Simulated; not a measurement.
# Nudged elastic band, with input and output: BH2F

The run: nudged elastic band of BH2F. Method and program: RKS PBE0-D4/def2-SVP.

One setting was made poor on purpose. It belongs to a series of runs on one base structure; here: band between the two ends. Figures and captions count atoms from 1; the log counts them from 0 in places.

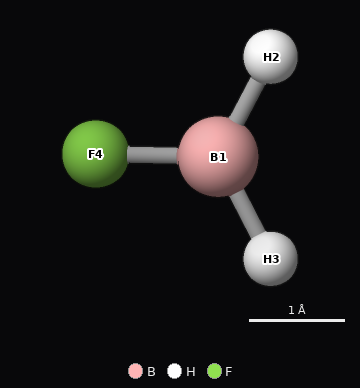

Fig. 1: The structure as given in the input (ball-and-stick view, seen at a tilt; atoms are numbered from 1 in the order of the input).

Input file:
```yaml
crystal:
  periodic: [false, false, false]
  atoms:
    - { symbol: B, position_ang: [0.315686, 0.0, 0.18228] }
    - { symbol: H, position_ang: [0.269216, 0.0, 1.390696] }
    - { symbol: H, position_ang: [1.338997, 0.0, -0.462127] }
    - { symbol: F, position_ang: [-0.824001, 0.0, -0.475749] }
basis:
  gaussian: { orbitals: def2-SVP }
hamiltonian:
  xc: pbe0
  dispersion: d4
neb:
  order_check: false
  images: 5
  f_tol: 0.2
  max_iterations: 60
  final_atoms:
    - { symbol: B, position_ang: [-0.60219299, 9.558e-05, -1.38876285] }
    - { symbol: H, position_ang: [1.28964125, -3.345e-05, 1.49449742] }
    - { symbol: H, position_ang: [1.7853867, -3.345e-05, 0.91729035] }
    - { symbol: F, position_ang: [-1.37293696, -2.867e-05, -0.38792492] }
  initial_path:
    images:
      - { positions_ang: [[0.315686, 0.0, 0.18228], [0.269216, 0.0, 1.390696], [1.338997, 0.0, -0.462127], [-0.824001, 0.0, -0.475749]] }
      - { positions_ang: [[0.21045729, 0.0, 0.12151978], [0.46914309, 0.0, 1.28876448], [1.35066446, 0.0, -0.23801712], [-0.93036684, 0.0, -0.53716714]] }
      - { positions_ang: [[0.10522859, 0.0, 0.06075956], [0.66907018, 0.0, 1.18683295], [1.36233192, 0.0, -0.01390724], [-1.03673269, 0.0, -0.59858527]] }
      - { positions_ang: [[-1.2e-07, 0.0, -6.6e-07], [0.86899727, 0.0, 1.08490143], [1.37399938, 0.0, 0.21020264], [-1.14309853, 0.0, -0.66000341]] }
      - { positions_ang: [[-0.20073108, 3.186e-05, -0.46292139], [1.00921193, -1.115e-05, 1.22143342], [1.51112849, -1.115e-05, 0.44589854], [-1.21971134, -9.56e-06, -0.56931058]] }
      - { positions_ang: [[-0.40146203, 6.372e-05, -0.92584212], [1.14942659, -2.23e-05, 1.35796542], [1.64825759, -2.23e-05, 0.68159445], [-1.29632415, -1.912e-05, -0.47861775]] }
      - { positions_ang: [[-0.60219299, 9.558e-05, -1.38876285], [1.28964125, -3.345e-05, 1.49449742], [1.7853867, -3.345e-05, 0.91729035], [-1.37293696, -2.867e-05, -0.38792492]] }
```

Run as:
```bash
dft run input.yaml --threads 1 --pin off --max-ram 2048MiB --backend cpu --events-out ev --progress --plain --runs-dir out
```

What the program printed:
```
Engine: dft, x86_64-unknown-linux-gnu
Functional definition: PBE0
  parameter a = 0.25
  parameter kappa = 0.804
  parameter beta = 0.06672455060314922
  exchange = (1 - a)*pbe_x(kappa = kappa, mu = beta*pi^2/3) + a*exact_x
  correlation = pbe_c(beta = beta)
411 factors; integrals over basis functions are off by at most 5.8e-4 eV
mean field evaluation 1: about -3419.4820 eV, gradient 2.0e1 eV
mean field evaluation 2: about -3419.0667 eV, gradient 2.7e1 eV
mean field evaluation 4: about -3420.1625 eV, gradient 3.8e-1 eV
mean field evaluation 8: about -3420.1620 eV, gradient 3.1e-3 eV
mean field -3420.16201883 eV, -125.6886359228 hartree, gradient 5.7e-5 eV, S^2 0.000000; 0 other end points of the search recorded, 0 dependent functions left out
the calculation of the forces begins
reference -3420.16203688 eV, -125.6886365861 hartree; 8, 8 occupied and 30, 30 virtual orbitals, 411 factors
413 factors; integrals over basis functions are off by at most 5.6e-4 eV
mean field evaluation 16: about -3417.5021 eV, gradient 1.9e0 eV
mean field -3417.51055239 eV, -125.5911963283 hartree, gradient 1.6e-5 eV, S^2 0.000000; 0 other end points of the search recorded, 0 dependent functions left out
[... from here on the field's lines of each further geometry are left out, up to the last ...]
NEB iter   1: max|band force component| = 3.628e1 eV/Å  barrier→ = 6.8880 eV  barrier← = 4.2378 eV  Δτ_max = 0.2000 Å  (151 SCF iters)
NEB iter   2: max|band force component| = 4.425e0 eV/Å  barrier→ = 6.0286 eV  barrier← = 3.3784 eV  Δτ_max = 0.2000 Å  (140 SCF iters)
NEB iter   3: max|band force component| = 1.878e0 eV/Å  barrier→ = 4.5531 eV  barrier← = 1.9029 eV  Δτ_max = 0.2000 Å  (129 SCF iters)
NEB iter   4: max|band force component| = 3.157e0 eV/Å  barrier→ = 4.3409 eV  barrier← = 1.6906 eV  Δτ_max = 0.1045 Å  (126 SCF iters)
NEB iter   5: max|band force component| = 2.587e0 eV/Å  barrier→ = 3.9080 eV  barrier← = 1.2578 eV  Δτ_max = 0.1006 Å  (120 SCF iters)
NEB iter   6: max|band force component| = 2.477e0 eV/Å  barrier→ = 3.9608 eV  barrier← = 1.3105 eV  Δτ_max = 0.0633 Å  (120 SCF iters)
NEB iter   7: max|band force component| = 2.156e0 eV/Å  barrier→ = 4.0262 eV  barrier← = 1.3760 eV  Δτ_max = 0.0948 Å  (119 SCF iters)
NEB iter   8: max|band force component| = 1.237e0 eV/Å  barrier→ = 4.0262 eV  barrier← = 1.3759 eV  Δτ_max = 0.0785 Å  (116 SCF iters)
NEB iter   9: max|band force component| = 2.350e0 eV/Å  barrier→ = 3.9814 eV  barrier← = 1.3312 eV  CI = image 2  Δτ_max = 0.0974 Å  (116 SCF iters)
NEB iter  10: max|band force component| = 5.421e-1 eV/Å  barrier→ = 4.2086 eV  barrier← = 1.5584 eV  CI = image 2  Δτ_max = 0.0960 Å  (121 SCF iters)
NEB iter  11: max|band force component| = 4.640e-1 eV/Å  barrier→ = 4.2169 eV  barrier← = 1.5667 eV  CI = image 2  Δτ_max = 0.0461 Å  (123 SCF iters)
the calculation of the forces begins
reference -3417.49091262 eV, -125.5904745801 hartree; 8, 8 occupied and 30, 30 virtual orbitals, 413 factors
413 factors; integrals over basis functions are off by at most 9.4e-4 eV
mean field -3415.94881484 eV, -125.5338035322 hartree, gradient 1.1e-5 eV, S^2 0.000000; 1 other end points of the search recorded, 0 dependent functions left out
the calculation of the forces begins
reference -3415.94883455 eV, -125.5338042564 hartree; 8, 8 occupied and 30, 30 virtual orbitals, 413 factors
NEB iter  12: max|band force component| = 1.463e-1 eV/Å  barrier→ = 4.2058 eV  barrier← = 1.5556 eV  CI = image 2  Δτ_max = 0.0000 Å  (221 SCF iters)
```

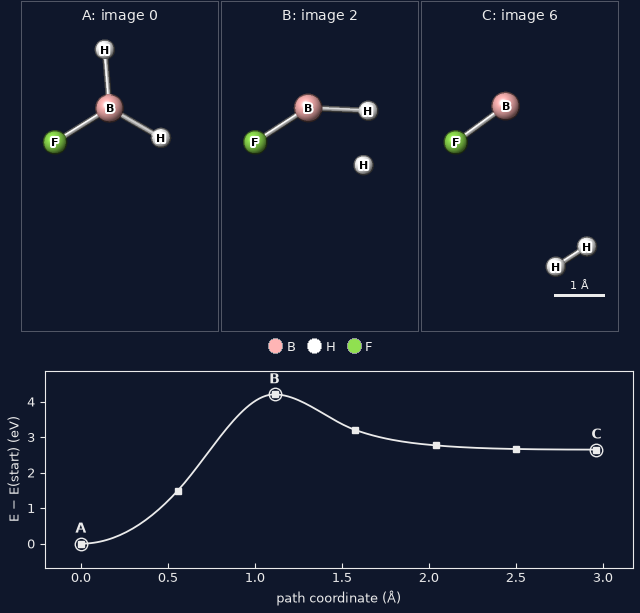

Fig. 2: Images of the last band (counted from 0; ball-and-stick, seen on its broad side) above the energy along the path; the line is a cubic interpolation that uses the forces. The highest image is number 2, 4.206 eV above the start and 1.556 eV above the end (the climbing image); the end lies 2.650 eV above the start. The path is 2.96 Å long. The band converged in 12 iterations.

```
Total energy: -3415.97348738 eV, -125.5347102311 hartree
Atom 0 at     0.237794    -0.002876    -0.419426 Å, force    -0.058703    -0.003553    -0.021626 eV/Å
Atom 1 at     0.637170     0.005362     1.157519 Å, force     0.025066    -0.001462    -0.008444 eV/Å
Atom 2 at     1.277070    -0.002721     0.237031 Å, force     0.072014     0.003070     0.054060 eV/Å
Atom 3 at    -1.052136     0.000235    -0.340024 Å, force    -0.038377     0.001945    -0.023991 eV/Å
Dipole moment:     0.020682     0.000671     0.098737 e Å
this run last wrote the band of iteration 12 to [file]
```

The last band as extended XYZ (Å, eV, eV/Å):
```
4
Properties=species:S:1:pos:R:3:forces:R:3 image=0 energy=-3420.17926
B     0.3157    0.0000    0.1823   -0.0009   0.0000  -0.0005
H     0.2692    0.0000    1.3907   -0.0001   0.0000  -0.0005
H     1.3390    0.0000   -0.4621   -0.0005   0.0000   0.0002
F    -0.8240    0.0000   -0.4757    0.0014   0.0000   0.0008
4
Properties=species:S:1:pos:R:3:forces:R:3 image=1 energy=-3418.68410
B     0.2356    0.0006   -0.0300   -0.1434  -0.0051   4.2155
H     0.4755    0.0019    1.1934   -1.7211   0.0088   0.3900
H     1.3939   -0.0017   -0.0875    1.3583  -0.0054  -3.4178
F    -1.0051   -0.0008   -0.4408    0.5062   0.0017  -1.1877
4
Properties=species:S:1:pos:R:3:forces:R:3 image=2 energy=-3415.97347
B     0.2378   -0.0029   -0.4194   -0.0587  -0.0036  -0.0216
H     0.6372    0.0054    1.1575    0.0251  -0.0015  -0.0084
H     1.2771   -0.0027    0.2370    0.0720   0.0031   0.0541
F    -1.0521    0.0002   -0.3400   -0.0384   0.0019  -0.0240
4
Properties=species:S:1:pos:R:3:forces:R:3 image=3 energy=-3416.97424
B     0.1162   -0.0006   -0.7375   -0.4770  -0.0038  -1.3135
H     0.8323    0.0031    1.1766    0.6775  -0.0064   0.1429
H     1.2243   -0.0024    0.4700   -0.1903   0.0085   1.0239
F    -1.0730   -0.0001   -0.2740   -0.0102   0.0017   0.1467
4
Properties=species:S:1:pos:R:3:forces:R:3 image=4 energy=-3417.40947
B    -0.1345    0.0028   -1.0013   -0.1870  -0.0015  -0.2443
H     1.0515    0.0049    1.2994    0.1534  -0.0030   0.1317
H     1.3397   -0.0056    0.5912    0.0944   0.0032   0.1669
F    -1.1567   -0.0022   -0.2542   -0.0607   0.0013  -0.0543
4
Properties=species:S:1:pos:R:3:forces:R:3 image=5 energy=-3417.51180
B    -0.3819    0.0009   -1.2003   -0.0446  -0.0001  -0.0413
H     1.2385    0.0013    1.4263    0.0310  -0.0002   0.0325
H     1.5228   -0.0015    0.7202    0.0350   0.0002   0.0303
F    -1.2794   -0.0007   -0.3111   -0.0213   0.0001  -0.0215
4
Properties=species:S:1:pos:R:3:forces:R:3 image=6 energy=-3417.52903
B    -0.6022    0.0001   -1.3888   -0.0049   0.0000   0.0010
H     1.2896    0.0000    1.4945    0.0029   0.0000   0.0017
H     1.7854    0.0000    0.9173   -0.0011   0.0000   0.0011
F    -1.3729    0.0000   -0.3879    0.0031   0.0000  -0.0039
```

Summary:

| quantity | value |
| --- | --- |
| outcome | converged |
| highest image above the start | 4.206 eV |
| highest image above the end | 1.556 eV |
| hardware | 1 thread of Intel Xeon (Granite Rapids), 64 GiB of memory available, shared host |
| wall time | 17 s |
| peak memory | 0.1 GiB |

Notes:

A deliberately poor setting: loose force. Whether the highest image is a saddle point, and of what order, was not checked.
